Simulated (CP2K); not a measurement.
# C2H4AlFO (SMILES C=C[O][AlH][F]): levels of theory compared

Wanted: a comparison of 3 runs (AM1, PM6, GFN1-xTB) of C2H4AlFO. 

Program for the calculation: CP2K 2026.2.

3 further runs of the same task are left out: 1 that didn't finish, 2 set aside as unsound or not needed.

## Step 1: The molecule

C2H4AlFO has 9 atoms, charge 0, and is taken as a singlet. As SMILES, `C=C[O][AlH][F]`. The C1–H6 distance was set to 1.624 Å, away from the relaxed value. At this shape a bond of the SMILES string is far longer than usual.

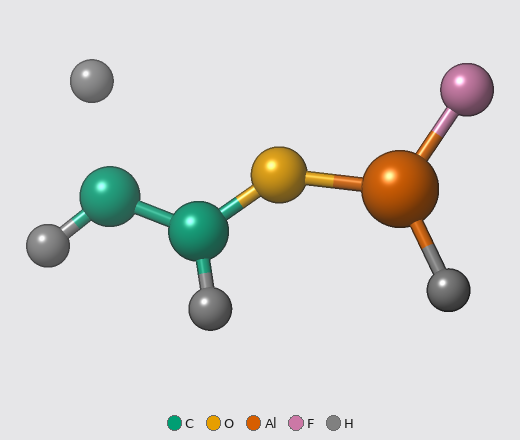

The structure, seen from a chosen angle (carbon teal, oxygen amber, aluminium orange, fluorine pink, hydrogen grey).

## Step 2: The energy at AM1 (run 1)

The input, run.inp:

```
&GLOBAL
  PROJECT_NAME run
  RUN_TYPE ENERGY
  PRINT_LEVEL MEDIUM
&END GLOBAL

&FORCE_EVAL
  METHOD QS
  &DFT
    &QS
      METHOD AM1
      EPS_DEFAULT 1.0E-10
      &SE
        &COULOMB
          CUTOFF [angstrom] 50
          RC_RANGE [angstrom] 0
        &END COULOMB
        &EXCHANGE
          CUTOFF [angstrom] 50
          RC_RANGE [angstrom] 0
        &END EXCHANGE
      &END SE
    &END QS
    &POISSON
      PERIODIC NONE
      POISSON_SOLVER ANALYTIC
    &END POISSON
    &SCF
      SCF_GUESS ATOMIC
      EPS_SCF 1.0E-07
      MAX_SCF 80
      ADDED_MOS 4
      &DIAGONALIZATION
        ALGORITHM STANDARD
      &END DIAGONALIZATION
      &MIXING
        METHOD DIRECT_P_MIXING
        ALPHA 0.4
      &END MIXING
    &END SCF
    &PRINT
      &MOMENTS
        PERIODIC F
        REFERENCE COM
        MAX_MOMENT 1
      &END MOMENTS
      &MO ON
        ENERGIES T
        OCCUPATION_NUMBERS T
        NDIGITS 6
        &EACH
          QS_SCF 0
        &END EACH
        ADD_LAST NUMERIC
      &END MO
      &HIRSHFELD OFF
      &END HIRSHFELD
    &END PRINT
  &END DFT
  &SUBSYS
    &CELL
      ABC 17.6 14.1 16.9
      PERIODIC NONE
    &END CELL
    &COORD
      C     -1.694140    -0.572784     0.623836
      C     -0.860140    -0.525584    -0.404564
      O      0.358160     0.043816    -0.340464
      Al     1.668660     0.306616    -1.364864
      F      2.955460     1.088916    -0.715064
      H     -1.297700     0.065300     2.064100
      H     -2.659840    -1.044884     0.508436
      H     -1.131140    -0.955784    -1.368864
      H      1.692160    -0.153484    -2.860364
    &END COORD
    &TOPOLOGY
      &CENTER_COORDINATES
      &END CENTER_COORDINATES
    &END TOPOLOGY
  &END SUBSYS
&END FORCE_EVAL
```

On the command line:

```console
$ OMP_NUM_THREADS=1 cp2k.psmp -i run.inp > run.out 2>&1
```

What it wrote:

```text
CP2K| version string:                                       CP2K version 2026.2
[...]
 GLOBAL| Method name                                                        CP2K
[...]
 GLOBAL| Run type                                                         ENERGY
[...]
                             - Atoms:                                          9
[...]
                             - Spherical basis functions:                     24
[...]
 Number of electrons:                                                         28
[...]
     1 P_Mix/Diag. 0.40E+00    0.0     0.80427337       -36.6132954044 -3.66E+01
[...]
    19 DIIS/Diag.  0.75E-07    0.0     0.00000009       -42.8356317192 -7.11E-14
  *** SCF run converged in    19 steps ***
  Core-core repulsion energy [eV]:                           1721.49885206870499
  Core Hamiltonian energy [eV]:                             -1920.89227725695696
  Two-electron integral energy [eV]:                        -1932.44678451970822
  Electronic energy [eV]:                                   -2887.11566951681107
  Total energy [eV]:                                        -1165.61681744810630
  Atomic reference energy [eV]:                              1162.73550460979641
  Heat of formation [kcal/mol]:                               -66.44465779090639
[...]
 SE_DIPOLE| Moment [Debye]          1.00333219       0.82047895       1.15287656
 SE_DIPOLE| Derivative [a.u.]       0.00000000       0.00000000       0.00000000
 ENERGY| Total FORCE_EVAL ( QS ) energy [hartree]            -42.835631719158712
[...]
```

It took 0.22 s on 1 thread of Arm Neoverse V2, shared host.

## Step 3: The energy at PM6 (run 2)

The input, mol.inp:

```
&FORCE_EVAL
 METHOD QS
 &DFT
  &QS
   METHOD PM6
   EPS_DEFAULT 1.0E-10
   &SE
    &COULOMB
     CUTOFF [angstrom] 50
     RC_RANGE [angstrom] 0
    &END COULOMB
    &EXCHANGE
     CUTOFF [angstrom] 50
     RC_RANGE [angstrom] 0
    &END EXCHANGE
   &END SE
  &END QS
  &POISSON
   PERIODIC NONE
   POISSON_SOLVER ANALYTIC
  &END POISSON
  ! SCF settings
  &SCF
   SCF_GUESS ATOMIC
   EPS_SCF 1.0E-06
   MAX_SCF 100
   ADDED_MOS 2
   &DIAGONALIZATION
    ALGORITHM STANDARD
   &END DIAGONALIZATION
   &MIXING
    METHOD DIRECT_P_MIXING
    ALPHA 0.4
   &END MIXING
  &END SCF
  ! extra output
  &PRINT
   &MOMENTS
    PERIODIC F
    REFERENCE COM
    MAX_MOMENT 1
   &END MOMENTS
   &MO ON
    ENERGIES T
    OCCUPATION_NUMBERS T
    NDIGITS 6
    &EACH
     QS_SCF 0
    &END EACH
    ADD_LAST NUMERIC
   &END MO
   &HIRSHFELD OFF
   &END HIRSHFELD
  &END PRINT
 &END DFT
 ! structure
 &SUBSYS
  &CELL
   ABC 13.6 10.1 12.9
   PERIODIC NONE
  &END CELL
  &COORD
   C      4.958050     4.455200     7.471968
   C      5.792050     4.502400     6.443568
   O      7.010350     5.071800     6.507668
   Al     8.320850     5.334600     5.483268
   F      9.607650     6.116900     6.133068
   H      5.354490     5.093284     8.912232
   H      3.992350     3.983100     7.356568
   H      5.521050     4.072200     5.479268
   H      8.344350     4.874500     3.987768
  &END COORD
 &END SUBSYS
&END FORCE_EVAL

&GLOBAL
 PROJECT_NAME mol
 RUN_TYPE ENERGY
 PRINT_LEVEL MEDIUM
&END GLOBAL
```

On the command line:

```console
$ OMP_NUM_THREADS=1 cp2k.psmp -i mol.inp -o mol.out
```

What it wrote:

```text
CP2K| version string:                                       CP2K version 2026.2
[...]
 GLOBAL| Method name                                                        CP2K
[...]
 GLOBAL| Run type                                                         ENERGY
[...]
                             - Atoms:                                          9
[...]
                             - Spherical basis functions:                     29
[...]
 Number of electrons:                                                         28
[...]
     1 P_Mix/Diag. 0.40E+00    0.0     0.81500135       -34.7168759268 -3.47E+01
[...]
    17 DIIS/Diag.  0.85E-07    0.0     0.00000014       -40.8583357409 -3.00E-12
  *** SCF run converged in    17 steps ***
  Core-core repulsion energy [eV]:                           1691.00413881568556
  Core Hamiltonian energy [eV]:                             -1866.08241715782674
  Two-electron integral energy [eV]:                        -1873.46715848853114
  Electronic energy [eV]:                                   -2802.81599640209242
  Total energy [eV]:                                        -1111.81185758640663
  Atomic reference energy [eV]:                              1109.44510960979619
  Heat of formation [kcal/mol]:                               -54.57850924491728
[...]
 SE_DIPOLE| Moment [Debye]          1.20611498       1.03270823       1.53489374
 SE_DIPOLE| Derivative [a.u.]       0.00000000       0.00000000       0.00000000
 ENERGY| Total FORCE_EVAL ( QS ) energy [hartree]            -40.858335740926577
[...]
```

It took 0.22 s on 1 thread of Arm Neoverse V2, shared host.

## Step 4: The energy at GFN1-xTB (run 3)

The input, molecule.xyz:

```xyz
9

C     -1.694140    -0.572784     0.623836
C     -0.860140    -0.525584    -0.404564
O      0.358160     0.043816    -0.340464
Al     1.668660     0.306616    -1.364864
F      2.955460     1.088916    -0.715064
H     -1.297700     0.065300     2.064100
H     -2.659840    -1.044884     0.508436
H     -1.131140    -0.955784    -1.368864
H      1.692160    -0.153484    -2.860364
```

The input, mol.inp:

```
&GLOBAL
   PROJECT mol
   RUN_TYPE ENERGY
   PRINT_LEVEL MEDIUM
&END

&FORCE_EVAL
   METHOD QUICKSTEP
   &DFT
      ! Quickstep
      &QS
         METHOD XTB
         EPS_DEFAULT 1.0E-10
         &XTB
            GFN_TYPE TBLITE
            &TBLITE
               METHOD GFN1
            &END
            CHECK_ATOMIC_CHARGES F
         &END
      &END
      ! cluster boundary conditions
      &POISSON
         PERIODIC NONE
         POISSON_SOLVER ANALYTIC
      &END
      &SCF
         SCF_GUESS ATOMIC
         EPS_SCF 1.0E-07
         MAX_SCF 150
         ADDED_MOS 8
         &DIAGONALIZATION
            ALGORITHM STANDARD
         &END
         &MIXING
            METHOD DIRECT_P_MIXING
            ALPHA 0.4
         &END
         &SMEAR ON
            METHOD FERMI_DIRAC
            ELECTRONIC_TEMPERATURE [K] 300
         &END
      &END
      ! extra output
      &PRINT
         &MOMENTS
            PERIODIC F
            REFERENCE COM
            MAX_MOMENT 1
         &END
         &MO ON
            ENERGIES T
            OCCUPATION_NUMBERS T
            NDIGITS 6
            &EACH
               QS_SCF 0
            &END
            ADD_LAST NUMERIC
         &END
         &HIRSHFELD OFF
         &END
      &END
   &END
   ! atoms, cell and kinds
   &SUBSYS
      &CELL
         ABC 13.6 10.1 12.9
         PERIODIC NONE
      &END
      &TOPOLOGY
         COORD_FILE_NAME molecule.xyz
         COORD_FILE_FORMAT XYZ
         &CENTER_COORDINATES
         &END
      &END
   &END
&END
```

On the command line:

```console
$ OMP_NUM_THREADS=1 cp2k.psmp -i mol.inp -o mol.out
```

What it wrote:

```text
CP2K| version string:                                       CP2K version 2026.2
[...]
 GLOBAL| Method name                                                        CP2K
[...]
 GLOBAL| Run type                                                         ENERGY
[...]
                             - Atoms:                                          9
[...]
                             - Spherical basis functions:                     33
[...]
 Number of electrons:                                                         28
[...]
  *** SCF run converged in    18 steps ***
[...]
  Fermi energy:                                                -0.30131820234286
[...]
 TB_DIPOLE| Moment [Debye]         -1.36996336      -1.39278623      -2.44564019
 TB_DIPOLE| Derivative [a.u.]       0.00000000       0.00000000       0.00000000
[...]
 ENERGY| Total FORCE_EVAL ( QS ) energy [hartree]            -17.521849004021867
[...]
```

Run time: 0.22 s. Hardware: 1 thread of Arm Neoverse V2, shared host.

## Step 5: The series

| run | level | SCF convergence threshold | iteration cap | energy (Eh) | dipole moment (D) | HOMO energy (eV) | LUMO energy (eV) | wall time |
| --- | --- | --- | --- | --- | --- | --- | --- | --- |
| 1 | AM1 | 1e-07 | 80 | -42.835632 | 1.73 | -9.27 | -0.05 | 0.22 s |
| 2 | PM6 | 1e-06 | 100 | -40.858336 | 2.21 | -9.32 | 1.23 | 0.22 s |
| 3 | GFN1-xTB | 1e-07 | 150 | -17.521849 | 3.13 | -11.47 | -7.30 | 0.22 s |

## Step 6: Summary of results

```
                                        quantity         value
                             run 3: total energy  -17.52185 Eh
run 3: dipole moment (from atomic charges alone)        3.13 D
                              run 3: HOMO energy     -11.47 eV
                              run 3: LUMO energy      -7.30 eV
                            run 3: HOMO–LUMO gap       4.17 eV
                        run 3: dispersion energy  -6.39 kJ/mol
```

**Reading.** The dipole moment (its size) runs from 1.73 D (AM1) to 3.13 D (GFN1-xTB). Some of these are taken from atomic charges alone. The HOMO–LUMO gap runs from 4.17 eV (GFN1-xTB) to 10.55 eV (PM6). Force-field and semi-empirical energies have zeros of their own, so their totals don't compare. All runs together took 0.66 s, the longest 0.22 s.
